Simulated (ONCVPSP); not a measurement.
# An ONCV potential for Mn, from input to tests

Aim: build the potential from the settings below, then test how well it stands in for the atom: other configurations, scattering, ghost states and the plane-wave cutoff that it needs.

Method: ONCVPSP 4.0.1.1 (patched build), PBE, scalar-relativistic.

## (1) Starting point

Typed settings, in words:

```json
{"element": "manganese (Mn, Z = 25)", "type": "optimised norm-conserving Vanderbilt (ONCV)", "frozen core": "[Ne]", "valence charge": "15", "reference configuration": "3s2 3p6 3d5 4s2", "partial waves": "3s+4s: rc 1.15 bohr, ncon 4, nbas 9, qcut 5.7 1/bohr, 2 projectors; 3p: rc 1.25 bohr, ncon 4, nbas 7, qcut 10.1 1/bohr, 3 projectors, debl 2.2 Ha; 3d: rc 2.00 bohr, ncon 3, nbas 8, qcut 9.3 1/bohr, 3 projectors, debl 2.6 Ha; f scattering state at 0.18 Ha: rc 2.10 bohr, ncon 4, nbas 8, qcut 6 1/bohr, 2 projectors, debl 3.5 Ha", "local potential": "polynomial inside 0.85 bohr (lpopt 5, dvloc0 6 Ha)", "core correction": "Teter function, fcfact 2.75, rcfact 1.25"}
```

## (2) Generation

Contents of Mn.dat:

```
# ATOM AND REFERENCE CONFIGURATION
# atsym  z   nc   nv     iexc    psfile
  Mn 25.00    3    4        4      upf
#
#   n    l    f
    1    0    2.00
    2    0    2.00
    2    1    6.00
    3    0    2.00
    3    1    6.00
    3    2    5.00
    4    0    2.00
#
# PSEUDOPOTENTIAL AND OPTIMIZATION
# lmax
    3
#
#   l,   rc,      ep,       ncon, nbas, qcut
    0    1.15    0.00    4    9    5.70
    1    1.25    0.00    4    7   10.10
    2    2.00    0.00    3    8    9.30
    3    2.10    0.18    4    8    6.00
#
# LOCAL POTENTIAL
# lloc, lpopt,  rc(5),   dvloc0
    4    5    0.85    6.00
#
# VANDERBILT-KLEINMAN-BYLANDER PROJECTORs
# l, nproj, debl
    0    2    3.60
    1    3    2.20
    2    3    2.60
    3    2    3.50
#
# MODEL CORE CHARGE
# icmod, fcfact, rcfact
    3    2.75    1.25
#
# LOG DERIVATIVE ANALYSIS
# epsh1, epsh2, depsh
   -5.00    5.00    0.04
#
# OUTPUT GRID
# rlmax, drl
    6.00    0.01
#
# TEST CONFIGURATIONS
# ncnf
    4
# nvcnf
#   n    l    f
    4
    3    0    2.00
    3    1    6.00
    3    2    5.00
    4    0    1.00
#
    4
    3    0    2.00
    3    1    6.00
    3    2    5.00
    4    0    0.00
#
    4
    3    0    2.00
    3    1    6.00
    3    2    4.00
    4    0    0.00
#
    4
    3    0    2.00
    3    1    6.00
    3    2    5.00
    4    0    1.50
#
```

The run is started by

```
$ oncvpsp.x < Mn.dat > Mn.out
```

What the program wrote to Mn.out (without the consistency checks and plot data):

```text
ONCVPSP  (Optimized Norm-Conservinng Vanderbilt PSeudopotential)
scalar-relativistic version 4.0.1.1, modified

#   n    l    f        energy (Ha)
    1    0    2.00    -2.3628157E+02
    2    0    2.00    -2.7339599E+01
    2    1    6.00    -2.3159010E+01
    3    0    2.00    -3.1560113E+00
    3    1    6.00    -2.0062648E+00
    3    2    5.00    -2.4883309E-01
    4    0    2.00    -1.8768735E-01

Reference configufation results
  iterations    28
  all-electron total energy (Ha)   -1.15829576D+03

Begin loop to  construct optimized pseudo wave functions
and semi-local pseudopoentials for all angular momenta

Calculating optimized projector #   1

 for l=   0

    Fraction of norm inside rc  0.840357
    Optimizing pswf for qcut=   5.69 a_B^-1,  ecut=  16.17 Ha
    Residual kinetic energy error=  8.72D-03 Ha

    Energy error per electron        Cutoff
         Ha          eV             Ha
         0.01000     0.27211       15.03
         0.00100     0.02721      148.52
         0.00010     0.00272      183.89
         0.00001     0.00027      246.89

Calculating optimized projector #   2

 for l=   0

    Fraction of norm inside rc  0.030042
    Optimizing pswf for qcut=   5.69 a_B^-1,  ecut=  16.17 Ha
    Residual kinetic energy error=  1.61D-03 Ha

    Energy error per electron        Cutoff
         Ha          eV             Ha
         0.01000     0.27211        6.12
         0.00100     0.02721       18.49
         0.00010     0.00272       53.69
         0.00001     0.00027      131.38

   Wellstate for l =  1  n =  4
     eigenvalue =   0.1937
     asymptotic potential =   0.6937
     half-point radius =  3.6213

   Wellstate for l =  1  n =  5
     eigenvalue =   2.3937
     asymptotic potential =   2.8937
     half-point radius =  2.8036

Calculating optimized projector #   1

 for l=   1

    Fraction of norm inside rc  0.842651
    Optimizing pswf for qcut=  10.09 a_B^-1,  ecut=  50.94 Ha
    Residual kinetic energy error=  7.95D-08 Ha

    Energy error per electron        Cutoff
         Ha          eV             Ha
         0.01000     0.27211       23.53
         0.00100     0.02721       30.52
         0.00010     0.00272       36.65
         0.00001     0.00027       41.75

Calculating optimized projector #   2

 for l=   1

    Fraction of norm inside rc  0.050279
    Optimizing pswf for qcut=  10.09 a_B^-1,  ecut=  50.94 Ha
    Residual kinetic energy error=  2.24D-07 Ha

    Energy error per electron        Cutoff
         Ha          eV             Ha
         0.01000     0.27211       17.77
         0.00100     0.02721       25.20
         0.00010     0.00272       31.66
         0.00001     0.00027       36.87

Calculating optimized projector #   3

 for l=   1

    Fraction of norm inside rc  0.065884
    Optimizing pswf for qcut=  10.09 a_B^-1,  ecut=  50.94 Ha
    Residual kinetic energy error=  1.60D-06 Ha

    Energy error per electron        Cutoff
         Ha          eV             Ha
         0.01000     0.27211       20.73
         0.00100     0.02721       27.65
         0.00010     0.00272       33.28
         0.00001     0.00027       38.19

   Wellstate for l =  2  n =  5
     eigenvalue =   2.3512
     asymptotic potential =   2.8512
     half-point radius =  3.3277

   Wellstate for l =  2  n =  6
     eigenvalue =   4.9512
     asymptotic potential =   5.4512
     half-point radius =  3.1644

Calculating optimized projector #   1

 for l=   2

    Fraction of norm inside rc  0.873566
    Optimizing pswf for qcut=   9.30 a_B^-1,  ecut=  43.21 Ha
    Residual kinetic energy error=  7.22D-08 Ha

    Energy error per electron        Cutoff
         Ha          eV             Ha
         0.01000     0.27211       24.07
         0.00100     0.02721       28.97
         0.00010     0.00272       33.00
         0.00001     0.00027       36.39

Calculating optimized projector #   2

 for l=   2

    Fraction of norm inside rc  0.279795
    Optimizing pswf for qcut=   9.30 a_B^-1,  ecut=  43.21 Ha
    Residual kinetic energy error=  3.75D-07 Ha

    Energy error per electron        Cutoff
         Ha          eV             Ha
         0.01000     0.27211       26.71
         0.00100     0.02721       32.10
         0.00010     0.00272       36.20
         0.00001     0.00027       39.13

Calculating optimized projector #   3

 for l=   2

    Fraction of norm inside rc  0.179517
    Optimizing pswf for qcut=   9.30 a_B^-1,  ecut=  43.21 Ha
    Residual kinetic energy error=  8.17D-06 Ha

    Energy error per electron        Cutoff
         Ha          eV             Ha
         0.01000     0.27211       30.65
         0.00100     0.02721       35.66
         0.00010     0.00272       39.39
         0.00001     0.00027       43.91

   Wellstate for l =  3  n =  4
     eigenvalue =   0.1800
     asymptotic potential =   0.6800
     half-point radius = 14.3947

   Wellstate for l =  3  n =  6
     eigenvalue =   3.6800
     asymptotic potential =   4.1800
     half-point radius =  3.7819

Calculating optimized projector #   1

 for l=   3

    Fraction of norm inside rc  0.000555
    Optimizing pswf for qcut=   5.99 a_B^-1,  ecut=  17.96 Ha
    Residual kinetic energy error=  1.13D-08 Ha

    Energy error per electron        Cutoff
         Ha          eV             Ha
         0.01000     0.27211        0.40
         0.00100     0.02721        0.95
         0.00010     0.00272        2.45
         0.00001     0.00027        6.64

Calculating optimized projector #   2

 for l=   3

    Fraction of norm inside rc  0.206785
    Optimizing pswf for qcut=   5.99 a_B^-1,  ecut=  17.96 Ha
    Residual kinetic energy error=  2.59D-03 Ha

    Energy error per electron        Cutoff
         Ha          eV             Ha
         0.01000     0.27211       15.44
         0.00100     0.02721       20.73
         0.00010     0.00272       68.06
         0.00001     0.00027       79.00

Construct Vanderbilt / Kleinmman-Bylander projectors

B matrix Hermiticity error, ll=   0
   1   2    2.6458E-04

  Orthonormal projector coefficients  1.2837E+01  4.5459E+00

B matrix Hermiticity error, ll=   1
   1   2    2.1579E-04
   1   3   -4.9793E-04
   2   3    8.9882E-05

  Orthonormal projector coefficients  1.2731E+01  2.5129E+00  7.1542E-01

B matrix Hermiticity error, ll=   2
   1   2   -1.8156E-04
   1   3    2.3749E-04
   2   3    2.0107E-04

  Orthonormal projector coefficients -4.5480E+00 -2.6582E+00 -4.8722E-01

B matrix Hermiticity error, ll=   3
   1   2   -3.6250E-06

  Orthonormal projector coefficients -7.6396E+00 -1.6331E+00

Model core correction analysis
  based on d2Exc/dn_idn_j

d2excae - all-electron derivatives

   -4.286382D-02   -3.953262D-02   -2.770436D-02   -2.037304D-03
   -3.953291D-02   -3.767692D-02   -2.740291D-02   -2.442085D-03
   -2.770488D-02   -2.740321D-02   -2.495667D-02   -7.567417D-03
   -2.037082D-03   -2.441660D-03   -7.565503D-03   -3.080628D-02

d2excps - pseudofunction derivatives with no core correction

   -5.104558D-02   -4.164023D-02   -2.574194D-02   -2.844175D-03
   -4.164137D-02   -4.010136D-02   -2.735868D-02   -2.671338D-03
   -2.574193D-02   -2.735880D-02   -2.690197D-02   -7.215689D-03
   -2.844680D-03   -2.670963D-03   -7.213787D-03   -3.077296D-02

rms 2nd derivative error    2.434851E-03

rmatch, rhocmatch    0.4494   29.4994

Teter function model core charge with specified parameters

d2excps - pseudofunction derivatives with core correction

   -4.254253D-02   -3.937329D-02   -2.549780D-02   -2.220630D-03
   -3.937330D-02   -3.886606D-02   -2.723493D-02   -2.512738D-03
   -2.549787D-02   -2.723504D-02   -2.698288D-02   -7.193364D-03
   -2.220431D-03   -2.512352D-03   -7.191463D-03   -3.072734D-02

rms 2nd derivative error    9.947748E-04

Pseudoatom total energy -101.791340

Diagnostic tests using Vanderbilt-Kleinman-Bylander pseudopotentials
  1 or more projectors used as specified by nproj input data

   l    rcore       rmatch      e in        delta e   norm test  slope test

   0   1.1564548   1.1915673  -3.1560113  -0.0000086   1.0001599   1.0001710
   0   1.1564548   1.1915673  -0.1876873   0.0000064   1.0000732   1.0000658

   1   1.2574780   1.2956577  -2.0062648   0.0000138   1.0001370   1.0001642
   1   1.2574780   1.2956577   0.1937352   0.0000517   1.0003183   1.0003183
   1   1.2574780   1.2956577   2.3937352   0.0001256   1.0003527   1.0003527

   2   2.0051316   2.0660117  -0.2488331  -0.0000014   1.0000604   1.0000652
   2   2.0051316   2.0660117   2.3511669  -0.0000026   1.0001174   1.0001174
   2   2.0051316   2.0660117   4.9511669   0.0000023   1.0002753   1.0002753

   3   2.1034235   2.1672880   0.1800000   0.0000075   1.0000199   1.0000199
   3   2.1034235   2.1672880   3.6800000  -0.0000113   1.0006929   1.0006929

 Testing for bound ghosts
   n   l    E NL Schr. Eq   E Basis Diag.   E Cutoff

   1   0       -3.156020       -3.155968    261.23
   2   0       -0.187681        0.121624    261.23

   2   1       -2.006251       -2.006144    191.78

   3   2       -0.248835       -0.248409    110.37

 Testing for highly-localized positive-energy ghosts
       l    <radius>/rc     E Basis Diag.   E Cutoff

Test configuration 0

   n   l     f        eae           eps        diff
   1   0  2.0000 -236.28156533
   2   0  2.0000  -27.33959878
   2   1  6.0000  -23.15901013
   3   0  2.0000   -3.15601129   -3.15601989   -8.61D-06
   3   1  6.0000   -2.00626481   -2.00625096    1.38D-05
   3   2  5.0000   -0.24883309   -0.24883451   -1.43D-06
   4   0  2.0000   -0.18768735   -0.18768098    6.36D-06

    Total energies and differences
      AE_ref= -1.15829576D+03  AE_tst= -1.15829576D+03  dif=  0.00D+00
      PS_ref= -1.01791340D+02  PS_tst= -1.01791340D+02  dif=  1.21D-12
      PSP excitation error= -1.21D-12

Test configuration 1

   n   l     f        eae           eps        diff
   1   0  2.0000 -236.58646210
   2   0  2.0000  -27.63769634
   2   1  6.0000  -23.45768062
   3   0  2.0000   -3.45823770   -3.45966694   -1.43D-03
   3   1  6.0000   -2.30896586   -2.30975430   -7.88D-04
   3   2  5.0000   -0.54785911   -0.54885935   -1.00D-03
   4   0  1.0000   -0.43650685   -0.43639723    1.10D-04

    Total energies and differences
      AE_ref= -1.15829576D+03  AE_tst= -1.15798646D+03  dif=  3.09D-01
      PS_ref= -1.01791340D+02  PS_tst= -1.01482075D+02  dif=  3.09D-01
      PSP excitation error=  3.12D-05

Test configuration 2

   n   l     f        eae           eps        diff
   1   0  2.0000 -236.94529016
   2   0  2.0000  -27.98656573
   2   1  6.0000  -23.80738106
   3   0  2.0000   -3.81096504   -3.81505227   -4.09D-03
   3   1  6.0000   -2.66172490   -2.66420430   -2.48D-03
   3   2  5.0000   -0.89366356   -0.89635320   -2.69D-03

    Total energies and differences
      AE_ref= -1.15829576D+03  AE_tst= -1.15741322D+03  dif=  8.83D-01
      PS_ref= -1.01791340D+02  PS_tst= -1.00908873D+02  dif=  8.82D-01
      PSP excitation error=  7.35D-05

Test configuration 3

   n   l     f        eae           eps        diff
   1   0  2.0000 -237.63747944
   2   0  2.0000  -28.70325357
   2   1  6.0000  -24.52193477
   3   0  2.0000   -4.47717876   -4.47331771    3.86D-03
   3   1  6.0000   -3.31818261   -3.31413049    4.05D-03
   3   2  4.0000   -1.51418555   -1.50340305    1.08D-02

    Total energies and differences
      AE_ref= -1.15829576D+03  AE_tst= -1.15621816D+03  dif=  2.08D+00
      PS_ref= -1.01791340D+02  PS_tst= -9.97163445D+01  dif=  2.07D+00
      PSP excitation error=  2.60D-03

Test configuration 4

   n   l     f        eae           eps        diff
   1   0  2.0000 -236.42668247
   2   0  2.0000  -27.48174009
   2   1  6.0000  -23.30140250
   3   0  2.0000   -3.30017013   -3.30075762   -5.87D-04
   3   1  6.0000   -2.15068578   -2.15098630   -3.01D-04
   3   2  5.0000   -0.39181107   -0.39224293   -4.32D-04
   4   0  1.5000   -0.30795085   -0.30788878    6.21D-05

    Total energies and differences
      AE_ref= -1.15829576D+03  AE_tst= -1.15817225D+03  dif=  1.24D-01
      PS_ref= -1.01791340D+02  PS_tst= -1.01667836D+02  dif=  1.24D-01
      PSP excitation error=  4.55D-06
```

It took 7.5 s on 1 thread of Neoverse-N1, shared host.

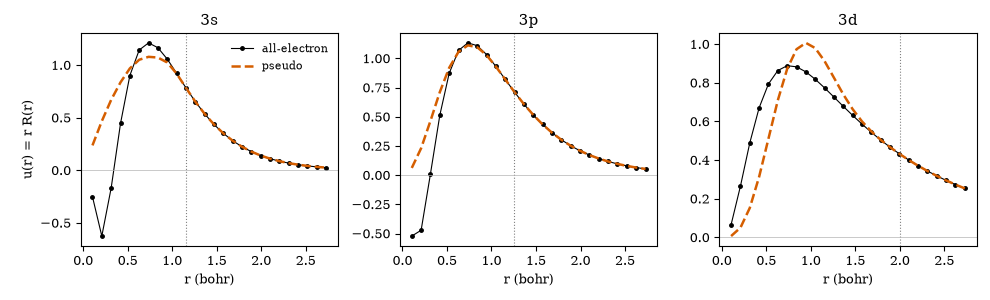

All-electron and pseudo partial waves (3s, 3p, 3d), with the matching radii dotted. The curves join 26 sampled radii, too few to resolve the innermost nodes.

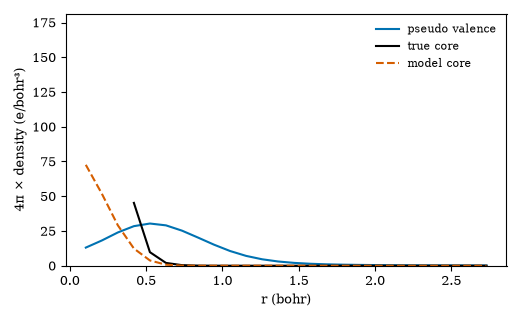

Valence density, true core and model core. The true core is left out near the nucleus, where the program caps it.

## (3) The configuration tests of the same run

Excitation and ionisation energies from 3s2 3p6 3d5 4s2, with the error of the potential.

| valence configuration | charge | ΔE all-electron (eV) | error AE − PS (meV) |
| --- | --- | --- | --- |
| 3s2 3p6 3d5 4s1 | +1 | 8.416 | +0.8 |
| 3s2 3p6 3d5 4s0 | +2 | 24.015 | +2.0 |
| 3s2 3p6 3d4 4s0 | +3 | 56.534 | +71 |
| 3s2 3p6 3d5 4s1.5 | +0.5 | 3.361 | +0.1 |

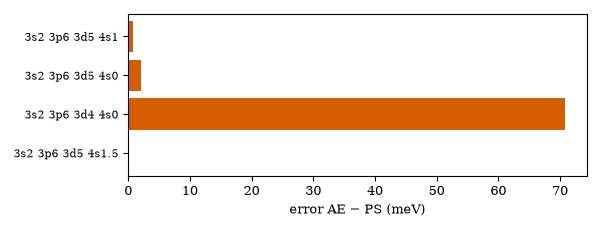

Error of the potential in each test configuration.

## (4) Scattering by logarithmic derivatives

Taken from the files of the generation run. The phase is arctan(r·R′/R) of the radial function R, unwrapped, with energies in Ha. A pole is an energy at which the radial function vanishes at the test radius. The pseudo phase is shifted by a multiple of π to meet the all-electron one at the reference energy. Levels narrower than the energy grid can be missing from the poles. The last column is the largest difference on the grid between −0.5 and +0.5 Ha.

```tsv
channel	radius (bohr)	reference (Ha)	poles AE	poles PS	window around the reference with phases within 0.05 rad (Ha)	largest difference near zero (rad)
s	1.17	-0.19	-1.43	-1.43	the whole range	0.000
p	1.27	-2.01	-0.76	-0.76	the whole range	0.000
d	2.03	-0.25	-0.03, 3.87	-0.03, 3.87	the whole range	0.000
f	2.13	0.18	3.31	3.31	below 4.7	0.000
```

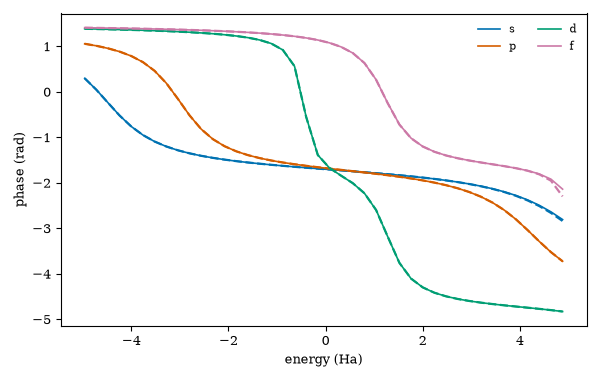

Phases by channel: all-electron solid, pseudo dashed.

## (5) Plane-wave cutoff and ghosts

Read off the output, the cutoffs (Ha) at which the residual kinetic energy of the hardest occupied pseudo-wave falls to 1 and 0.1 mHa per electron: 149 Ha and 184 Ha.

The program's own ghost test: no bound ghost flagged; no localised positive-energy state flagged.

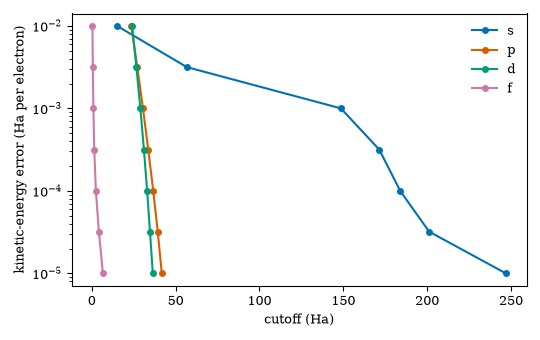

Convergence profile of the first projector's wave in each channel.

## (6) Outcome

| quantity | value |
| --- | --- |
| cutoffs for 1 and 0.1 mHa per electron, occupied waves | 149 Ha and 184 Ha |
| bound ghosts | none found |
| GHOST(+) flags | none at low energy |
| largest test error (AE − PS) | +71 meV, for 3s2 3p6 3d4 4s0 |
| largest phase difference near zero energy, channels read | 0.000 rad |
| rms error of d²Exc/dn², without and with the model core | 2.43 and 0.99 mHa |

By total energies transferability is fair: the largest error is 71 meV on 56.5 eV, for 3s2 3p6 3d4 4s0. That test lies far up in energy; among those under 40 eV, nearer to bonding, the largest error is 2.0 meV. The potential is very hard: the looser tolerance needs 149 Ha. At the looser tolerance the 3s wave is the slowest; 3p needs 31 Ha. No bound ghost shows below the valence levels. Near zero energy the phases of the channels with partial waves agree within 0.001 rad.
